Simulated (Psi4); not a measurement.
## Single-point calculation of C8H20O4W (part 1 of 2)

C8H20O4W, multiplicity 3, SMILES CC[O][W]([O]CC)([O]CC)[O]CC, computed with TPSS/def2-TZVP, UKS, dispersion D3(BJ)+ATM, core potentials def2 (Psi4 1.11).

The geometry comes from this level: GFN2-xTB.

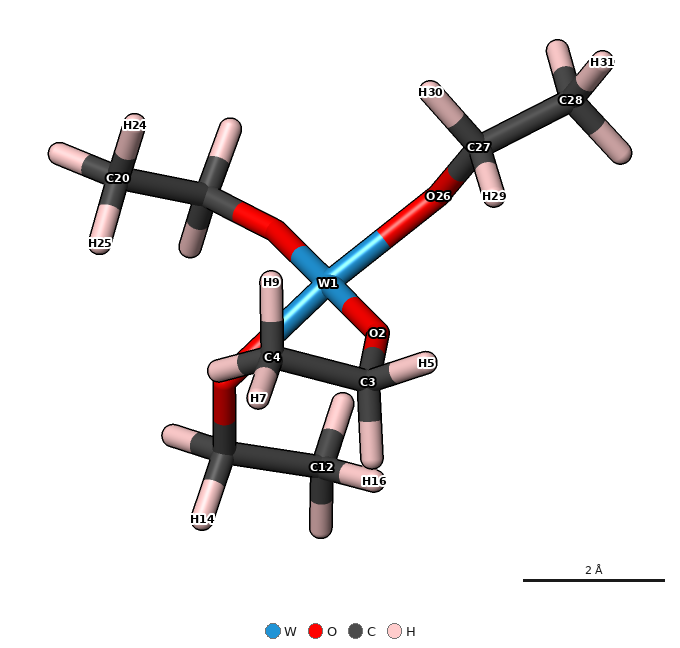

Fig. 1: The input geometry (stick view, seen at a tilt; atoms are numbered from 1 in the order of the input). Sticks mark near contacts.

Key numbers

```tsv
quantity	value
outcome	converged
total energy	−685.346527 hartree
dispersion energy	−0.041648 hartree
basis functions	532
⟨S²⟩	2.010
dipole moment	1.35 D
hardware	1 thread of Intel Xeon (Sapphire Rapids), 64 GiB of memory available, shared host
wall time	12 min
peak memory	2.5 GiB
```

Input (c8h20o4w.json)
```
{
 "schema_name": "qcschema_input",
 "schema_version": 1,
 "molecule": {
  "schema_name": "qcschema_molecule",
  "schema_version": 2,
  "symbols": ["W", "O", "C", "C", "H", "H", "H", "H", "H", "O", "C", "C", "H", "H", "H", "H", "H", "O", "C", "C", "H", "H", "H", "H", "H", "O", "C", "C", "H", "H", "H", "H", "H"],
  "geometry": [-0.01848152, -0.22304437, -0.27191269, -1.9264624, 2.56494417, -0.22529315, -2.36733551, 5.00830335, 0.59513145, -1.29240259, 5.27573739, 3.26771441, -4.41428684, 5.41892194, 0.57530822, -1.41383639, 6.34777903, -0.68899415, -1.42950222, 7.21219645, 3.94034353, 0.68786031, 4.68754124, 3.20905732, -2.32642293, 4.02940632, 4.54395985, 3.10582158, 1.96102549, 0.32136682, 4.80527118, 2.26362734, -1.64417511, 3.62916233, 1.74009761, -4.25929151, 6.44538338, 0.98921493, -1.3779505, 5.53232441, 4.22387804, -1.62127163, 4.97370247, 2.16689226, -5.76096237, 1.95565867, 2.94646097, -4.50062843, 3.07715443, -0.26879464, -4.4035154, 1.88067434, -2.9966521, -0.20019759, 3.7018412, -4.67958549, 0.60696113, 4.45174122, -3.96651624, 3.31015766, 5.36353407, -4.57037822, -0.65080278, 2.95239471, -6.62645694, 0.54180338, 5.97102433, -5.16018064, 4.0081469, 2.80185913, -4.1606478, 4.53405769, 5.05184264, -1.99165795, 3.31917166, -3.08665975, -2.2300847, -1.19109438, -5.47517909, -1.9982342, -0.14000981, -7.43246292, -3.54626005, -1.61293794, -6.0622792, 0.01678077, -0.14208851, -5.4537118, -2.66054541, 1.84828443, -9.2935219, -3.34502311, -0.7659249, -6.89358862, -5.52828039, -1.60269562, -7.50115447, -2.90044614, -3.56171801],
  "molecular_charge": 0,
  "molecular_multiplicity": 3,
  "fix_com": true,
  "fix_orientation": true
 },
 "driver": "energy",
 "model": {
  "method": "tpss-d3bjatm",
  "basis": "def2-TZVP"
 },
 "keywords": {
  "reference": "uks",
  "scf_type": "df"
 }
}
```

Launch command:
```bash
psi4 --qcschema c8h20o4w.json -n 1 --memory 3300MB
```

The program's output
```
Psi4 1.11 release

   => Loading Basis Set <=

    Name: DEF2-TZVP
    Role: ORBITAL
    Keyword: BASIS

    !!!  WARNING: ECP capability is in beta. Please check occupations closely.  !!!

   => TPSS-D3(BJ)ATM: Empirical Dispersion <=

        s6 =       1.000000
        s8 =       1.943500
        a1 =       0.453500
        a2 =       4.475200
        s9 =       1.000000

         ---------------------------------------------------------
                                   SCF
                              UKS Reference
                        1 Threads,   3147 MiB Core
         ---------------------------------------------------------

  ==> Geometry <==

    Molecular point group: c1
    Full point group: C1

    Geometry (in Bohr), charge = 0, multiplicity = 3:

       Center              X                  Y                   Z               Mass
    ------------   -----------------  -----------------  -----------------  -----------------
         W           -0.018481520000    -0.223044370000    -0.271912690000   183.950930920000
         O           -1.926462400000     2.564944170000    -0.225293150000    15.994914619570
         C           -2.367335510000     5.008303350000     0.595131450000    12.000000000000
         C           -1.292402590000     5.275737390000     3.267714410000    12.000000000000
         H           -4.414286840000     5.418921940000     0.575308220000     1.007825032230
         H           -1.413836390000     6.347779030000    -0.688994150000     1.007825032230
         H           -1.429502220000     7.212196450000     3.940343530000     1.007825032230
         H            0.687860310000     4.687541240000     3.209057320000     1.007825032230
         H           -2.326422930000     4.029406320000     4.543959850000     1.007825032230
         O            3.105821580000     1.961025490000     0.321366820000    15.994914619570
         C            4.805271180000     2.263627340000    -1.644175110000    12.000000000000
         C            3.629162330000     1.740097610000    -4.259291510000    12.000000000000
         H            6.445383380000     0.989214930000    -1.377950500000     1.007825032230
         H            5.532324410000     4.223878040000    -1.621271630000     1.007825032230
         H            4.973702470000     2.166892260000    -5.760962370000     1.007825032230
         H            1.955658670000     2.946460970000    -4.500628430000     1.007825032230
         H            3.077154430000    -0.268794640000    -4.403515400000     1.007825032230
         O            1.880674340000    -2.996652100000    -0.200197590000    15.994914619570
         C            3.701841200000    -4.679585490000     0.606961130000    12.000000000000
         C            4.451741220000    -3.966516240000     3.310157660000    12.000000000000
         H            5.363534070000    -4.570378220000    -0.650802780000     1.007825032230
         H            2.952394710000    -6.626456940000     0.541803380000     1.007825032230
         H            5.971024330000    -5.160180640000     4.008146900000     1.007825032230
         H            2.801859130000    -4.160647800000     4.534057690000     1.007825032230
         H            5.051842640000    -1.991657950000     3.319171660000     1.007825032230
         O           -3.086659750000    -2.230084700000    -1.191094380000    15.994914619570
         C           -5.475179090000    -1.998234200000    -0.140009810000    12.000000000000
         C           -7.432462920000    -3.546260050000    -1.612937940000    12.000000000000
         H           -6.062279200000     0.016780770000    -0.142088510000     1.007825032230
         H           -5.453711800000    -2.660545410000     1.848284430000     1.007825032230
         H           -9.293521900000    -3.345023110000    -0.765924900000     1.007825032230
         H           -6.893588620000    -5.528280390000    -1.602695620000     1.007825032230
         H           -7.501154470000    -2.900446140000    -3.561718010000     1.007825032230

  Running in c1 symmetry.

  Rotational constants: A =      0.02060  B =      0.01644  C =      0.01197 [cm^-1]
  Rotational constants: A =    617.57673  B =    492.79216  C =    358.83866 [MHz]
  Nuclear repulsion = 1015.143840938831090

  Charge       = 0
  Multiplicity = 3
  Electrons    = 114
  Nalpha       = 58
  Nbeta        = 56

  ==> Algorithm <==

  SCF Algorithm Type is DF.
  DIIS enabled.
  MOM disabled.
  Fractional occupation disabled.
  Guess Type is SAD.
  Energy threshold   = 1.00e-06
  Density threshold  = 1.00e-06
  Integral threshold = 1.00e-12

  ==> Primary Basis <==

  Basis Set: DEF2-TZVP
    Blend: DEF2-TZVP
    Number of shells: 226
    Number of basis functions: 532
    Number of Cartesian functions: 598
    Spherical Harmonics?: true
    Max angular momentum: 3

  Core potential: DEF2-TZVP
    Number of shells: 4
    Number of ECP primitives: 10
    Number of ECP core electrons: 60
    Max angular momentum: 3

  ==> DFT Potential <==

   => LibXC <=

    Version 7.1.2

   => Composite Functional: TPSS-D3BJATM <=

    TPSS Meta-GGA XC Functional

    Deriv               =              1
    GGA                 =           TRUE
    Meta                =           TRUE

    Exchange Hybrid     =          FALSE
    MP2 Hybrid          =          FALSE

   => Exchange Functionals <=

    1.0000   XC_MGGA_X_TPSS

   => Correlation Functionals <=

    1.0000   XC_MGGA_C_TPSS

   => LibXC Density Thresholds  <==

    XC_MGGA_C_TPSS:  1.00E-15
    XC_MGGA_X_TPSS:  1.00E-15

   => Molecular Quadrature <=

    Radial Scheme          =       TREUTLER
    Pruning Scheme         =           NONE
    Nuclear Scheme         =       TREUTLER

    Blocking Scheme        =         OCTREE
    BS radius alpha        =              1
    Pruning alpha          =              1
    Radial Points          =             75
    Spherical Points       =            302
    Total Points           =         690773
    Total Blocks           =           4923
    Max Points             =            256
    Max Functions          =            426
    Weights Tolerance      =       1.00E-15

   => Loading Basis Set <=

    Name: (DEF2-TZVP AUX)
    Role: JKFIT
    Keyword: DF_BASIS_SCF

  ==> Integral Setup <==

  ==> DiskDFJK: Density-Fitted J/K Matrices <==

    J tasked:                  Yes
    K tasked:                   No
    wK tasked:                  No
    Integrals threads:           1
    Memory [MiB]:             1319
    Algorithm:                Disk
    Integral Cache:           NONE
    Schwarz Cutoff:          1E-12
    Fitting Condition:       1E-10

   => Auxiliary Basis Set <=

  Basis Set: (DEF2-TZVP AUX)
    Blend: DEF2-UNIVERSAL-JKFIT
    Number of shells: 465
    Number of basis functions: 1495
    Number of Cartesian functions: 1825
    Spherical Harmonics?: true
    Max angular momentum: 6

  Cached 8.3% of DFT collocation blocks in 1.023 [GiB].

  Minimum eigenvalue in the overlap matrix is 3.0467952492E-04.
  Reciprocal condition number of the overlap matrix is 3.4264280294E-05.
    Using symmetric orthogonalization.

  ==> Pre-Iterations <==

  SCF Guess: Superposition of Atomic Densities via on-the-fly atomic UHF (no occupation information).

   -------------------------
    Irrep   Nso     Nmo
   -------------------------
     A        532     532
   -------------------------
    Total     532     532
   -------------------------

  ==> Iterations <==

                           Total Energy        Delta E     RMS |[F,P]|

   @DF-UKS iter SAD:  -683.22456989126590   -6.83225e+02   0.00000e+00
   @DF-UKS iter   1:  -683.03462756651993    1.89942e-01   4.21289e-03 DIIS/ADIIS
   @DF-UKS iter   2:  -669.97087325394716    1.30638e+01   1.03024e-02 DIIS/ADIIS
   @DF-UKS iter   3:  -684.27090265807897   -1.43000e+01   2.54536e-03 DIIS/ADIIS
   @DF-UKS iter   4:  -684.14113131095189    1.29771e-01   2.90567e-03 DIIS/ADIIS
   @DF-UKS iter   5:  -685.18899910618575   -1.04787e+00   1.12761e-03 DIIS/ADIIS
   @DF-UKS iter   6:  -685.31967777561829   -1.30679e-01   4.90410e-04 DIIS/ADIIS
   @DF-UKS iter   7:  -685.34063780683607   -2.09600e-02   2.25356e-04 DIIS/ADIIS
   @DF-UKS iter   8:  -685.34551762084118   -4.87981e-03   8.93405e-05 DIIS
   @DF-UKS iter   9:  -685.34636718373281   -8.49563e-04   3.59637e-05 DIIS
   @DF-UKS iter  10:  -685.34649967367045   -1.32490e-04   1.47682e-05 DIIS
   @DF-UKS iter  11:  -685.34651393024717   -1.42566e-05   1.03743e-05 DIIS
   @DF-UKS iter  12:  -685.34652608031558   -1.21501e-05   2.31799e-06 DIIS
   @DF-UKS iter  13:  -685.34652667323348   -5.92918e-07   1.07247e-06 DIIS
   @DF-UKS iter  14:  -685.34652682095850   -1.47725e-07   3.69579e-07 DIIS
  Energy and wave function converged.

  ==> Post-Iterations <==

   Electrons on quadrature grid:
      Nalpha   =   57.9999801924 ; deviation = -1.981e-05
      Nbeta    =   55.9999971336 ; deviation = -2.866e-06
      Ntotal   =  113.9999773260 ; deviation = -2.267e-05

   @Spin Contamination Metric:   9.562622413E-03
   @S^2 Expected:                2.000000000E+00
   @S^2 Observed:                2.009562622E+00
   @S   Expected:                1.000000000E+00
   @S   Observed:                1.000000000E+00

    Orbital Energies [Eh]
    ---------------------

    Alpha Occupied:

       1A    -18.908062     2A    -18.903101     3A    -18.841051
       4A    -18.837661     5A    -10.051905     6A    -10.046853
       7A    -10.017665     8A    -10.011014     9A     -9.985215
      10A     -9.979965    11A     -9.978560    12A     -9.957082
      13A     -2.901367    14A     -1.604816    15A     -1.579467
      16A     -1.573904    17A     -0.974906    18A     -0.945468
      19A     -0.899840    20A     -0.889520    21A     -0.703803
      22A     -0.689568    23A     -0.676525    24A     -0.663556
      25A     -0.597320    26A     -0.567981    27A     -0.548112
      28A     -0.534374    29A     -0.480523    30A     -0.453038
      31A     -0.442880    32A     -0.440896    33A     -0.417681
      34A     -0.413389    35A     -0.407317    36A     -0.404589
      37A     -0.397383    38A     -0.390867    39A     -0.366595
      40A     -0.358267    41A     -0.355408    42A     -0.350535
      43A     -0.344729    44A     -0.341702    45A     -0.332830
      46A     -0.332321    47A     -0.325175    48A     -0.317350
      49A     -0.306089    50A     -0.298628    51A     -0.270394
      52A     -0.268446    53A     -0.252904    54A     -0.214482
      55A     -0.210591    56A     -0.202168    57A     -0.190521
      58A     -0.133164

    Alpha Virtual:

      59A     -0.076082    60A     -0.052218    61A      0.007556
      62A      0.016936    63A      0.029766    64A      0.042711
      65A      0.059721    66A      0.063946    67A      0.065046
      68A      0.071800    69A      0.073313    70A      0.082012
      71A      0.084824    72A      0.088895    73A      0.094144
      74A      0.100048    75A      0.101448    76A      0.105853
      77A      0.114214    78A      0.118539    79A      0.122088
      80A      0.127399    81A      0.128898    82A      0.137099
      83A      0.139502    84A      0.142685    85A      0.148997
      86A      0.151664    87A      0.159725    88A      0.162829
      89A      0.171224    90A      0.175882    91A      0.185673
      92A      0.193805    93A      0.203604    94A      0.205888
      95A      0.211199    96A      0.214778    97A      0.224411
      98A      0.227827    99A      0.235856   100A      0.239696
     101A      0.247390   102A      0.264656   103A      0.269809
     104A      0.274601   105A      0.281173   106A      0.303124
     107A      0.321428   108A      0.325949   109A      0.333755
     110A      0.334892   111A      0.344170   112A      0.352191
     113A      0.357455   114A      0.362491   115A      0.370005
     116A      0.375748   117A      0.379074   118A      0.381797
     119A      0.386855   120A      0.389569   121A      0.399395
     122A      0.401212   123A      0.408540   124A      0.413162
     125A      0.416348   126A      0.420562   127A      0.422808
     128A      0.430172   129A      0.433989   130A      0.436752
     131A      0.445084   132A      0.448638   133A      0.450474
     134A      0.456747   135A      0.458505   136A      0.468826
     137A      0.472598   138A      0.481235   139A      0.486999
     140A      0.493661   141A      0.495189   142A      0.503278
     143A      0.509641   144A      0.521697   145A      0.527007
     146A      0.545741   147A      0.549435   148A      0.566555
     149A      0.572096   150A      0.583674   151A      0.596363
     152A      0.609018   153A      0.612792   154A      0.619824
     155A      0.631833   156A      0.633722   157A      0.646236
     158A      0.652547   159A      0.677275   160A      0.698415
     161A      0.703067   162A      0.716840   163A      0.729540
     164A      0.736099   165A      0.764103   166A      0.770072
     167A      0.775728   168A      0.785981   169A      0.790834
     170A      0.800418   171A      0.808878   172A      0.820648
     173A      0.841025   174A      0.847318   175A      0.850553
     176A      0.854308   177A      0.858679   178A      0.868024
     179A      0.875869   180A      0.882166   181A      0.891238
     182A      0.907685   183A      0.918914   184A      0.920619
     185A      0.933849   186A      0.947916   187A      0.958878
     188A      0.967909   189A      0.977354   190A      0.997766
     191A      1.005716   192A      1.017933   193A      1.024278
     194A      1.035595   195A      1.045702   196A      1.054695
     197A      1.060288   198A      1.067050   199A      1.070438
     200A      1.087944   201A      1.091141   202A      1.099283
     203A      1.107346   204A      1.116098   205A      1.136652
     206A      1.144439   207A      1.151840   208A      1.154485
     209A      1.171570   210A      1.195364   211A      1.197682
     212A      1.205441   213A      1.216286   214A      1.233539
     215A      1.252362   216A      1.258051   217A      1.270900
     218A      1.292321   219A      1.305957   220A      1.361291
     221A      1.436180   222A      1.447235   223A      1.463795
     224A      1.467007   225A      1.475368   226A      1.483500
     227A      1.489582   228A      1.493114   229A      1.502560
     230A      1.508513   231A      1.509279   232A      1.517336
     233A      1.523240   234A      1.531505   235A      1.536988
     236A      1.541458   237A      1.544402   238A      1.547560
     239A      1.555510   240A      1.558252   241A      1.559365
     242A      1.564505   243A      1.570720   244A      1.576488
     245A      1.585766   246A      1.589311   247A      1.599928
     248A      1.611733   249A      1.619126   250A      1.628024
     251A      1.641264   252A      1.654145   253A      1.665718
     254A      1.680133   255A      1.718057   256A      1.733021
     257A      1.740227   258A      1.743564   259A      1.751347
     260A      1.773165   261A      1.781761   262A      1.796392
     263A      1.798155   264A      1.810135   265A      1.816082
     266A      1.824056   267A      1.838090   268A      1.839354
     269A      1.855194   270A      1.861297   271A      1.867922
     272A      1.878222   273A      1.898398   274A      1.905582
     275A      1.930351   276A      1.944997   277A      1.957154
     278A      1.969890   279A      1.973272   280A      1.992261
     281A      1.992567   282A      2.016568   283A      2.038985
     284A      2.058171   285A      2.074748   286A      2.095553
     287A      2.118052   288A      2.119958   289A      2.122521
     290A      2.153797   291A      2.161777   292A      2.174983
     293A      2.231709   294A      2.236952   295A      2.274504
     296A      2.282342   297A      2.288917   298A      2.297523
     299A      2.302342   300A      2.322395   301A      2.327060
     302A      2.344567   303A      2.348332   304A      2.357704
```
